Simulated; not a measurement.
## Electronic structure of C3H10Si···H2 in real space

The calculation's input:

```
crystal:
  periodic: [false, false, false]
  atoms:
    - {symbol: Si, position_ang: [-0.828640, 0.044921, 0.423933]}
    - {symbol: H, position_ang: [2.666713, -0.375542, -1.781112]}
    - {symbol: C, position_ang: [-0.346746, -1.753251, 0.213965]}
    - {symbol: C, position_ang: [-0.949550, 0.889452, -1.243965]}
    - {symbol: H, position_ang: [-2.167550, 0.104456, 1.085447]}
    - {symbol: H, position_ang: [2.848710, 0.006608, -1.166625]}
    - {symbol: C, position_ang: [0.412549, 0.929434, 1.514022]}
    - {symbol: H, position_ang: [0.633304, -1.841024, -0.262851]}
    - {symbol: H, position_ang: [-0.296639, -2.262725, 1.179570]}
    - {symbol: H, position_ang: [-1.071456, -2.285284, -0.407479]}
    - {symbol: H, position_ang: [-1.253818, 1.933535, -1.135428]}
    - {symbol: H, position_ang: [0.014260, 0.872862, -1.760058]}
    - {symbol: H, position_ang: [-1.682294, 0.392639, -1.884837]}
    - {symbol: H, position_ang: [1.409866, 0.909724, 1.065878]}
    - {symbol: H, position_ang: [0.478594, 0.458866, 2.498218]}
    - {symbol: H, position_ang: [0.132597, 1.975527, 1.661523]}
basis:
  gaussian: {orbitals: def2-TZVPP}
hamiltonian: {xc: pbe0, dispersion: d4}
output: {orbitals: {seedname: orbitals}}
```

Command:

```sh
dft run in.yaml --threads 8 --pin off --events-out ev --progress --plain --max-ram 19148MiB
```

The product side of a reaction path; geometry: PBE0-D4/def2-TZVP.

The calculation used RKS PBE0-D4/def2-TZVPP.

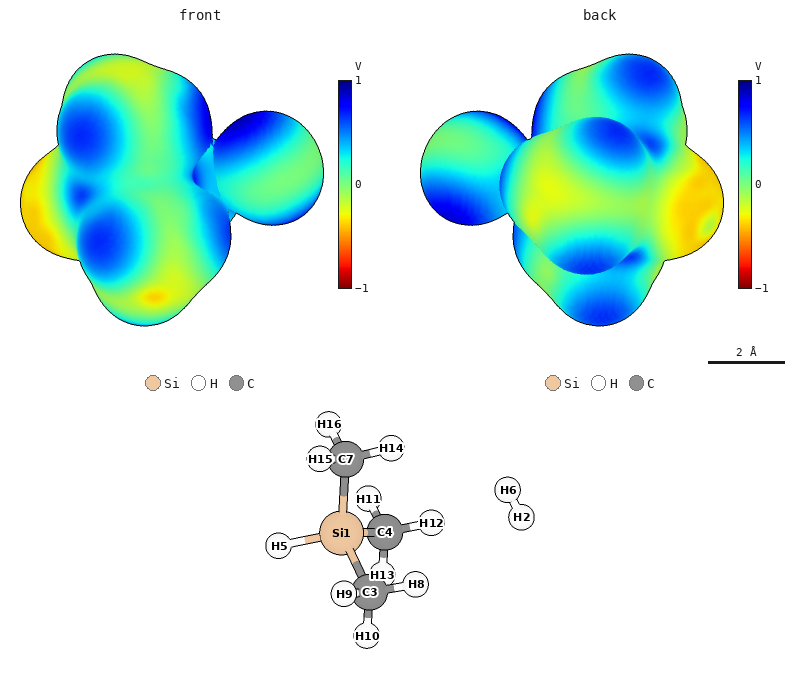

Figure 1. The electrostatic potential painted on the density surface at 0.002 e/bohr³, seen from the front and from behind; the colour scale runs from red (negative) to blue (positive). The bare structure is drawn below in the same view.

Which sites attract a positive test charge, and which a negative one?

Answer. A positive charge is drawn to the negative regions and a negative charge to the positive ones. The most negative region (about −0.4 V) lies over C3 and H5, the most positive (about +0.9 V) over H2, H6 and H14.

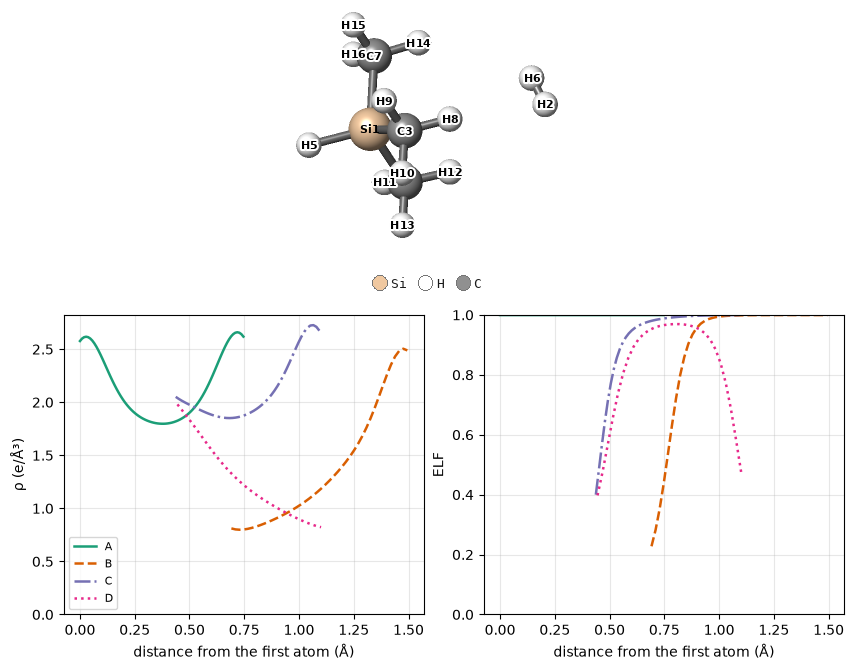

Figure 2. Electron density and ELF along straight lines between neighbouring atoms. The curves leave out the atomic cores. The structure is drawn too.

Which curve belongs to which contact (C–H, C–Si, H–H and Si–H)? The first atom named is at distance zero.

Answer. Curve A: H–H (0.75 Å): ρ is about 1.8 e/Å³ halfway; the ELF is about 1 at the midpoint. Curve B: Si–H (1.49 Å): ρ at the midpoint is about 0.8 e/Å³; the ELF climbs to about 1 towards the hydrogen, as it does in any bond to H. Curve C: C–H (1.09 Å): ρ is about 1.9 e/Å³ halfway; the ELF climbs to about 1 towards the hydrogen (an ordinary covalent bond to hydrogen). Curve D: C–Si (1.87 Å): ρ at the midpoint is about 0.96 e/Å³; the ELF peaks at about 0.95 between the atoms, as expected for a shared electron pair.

The PBE0-D4/def2-TZVPP run behind this (16 atoms in its input) took 1.9 s of wall time on 8 threads of Arm Neoverse V1. The host was shared with other jobs. The program was a development build.
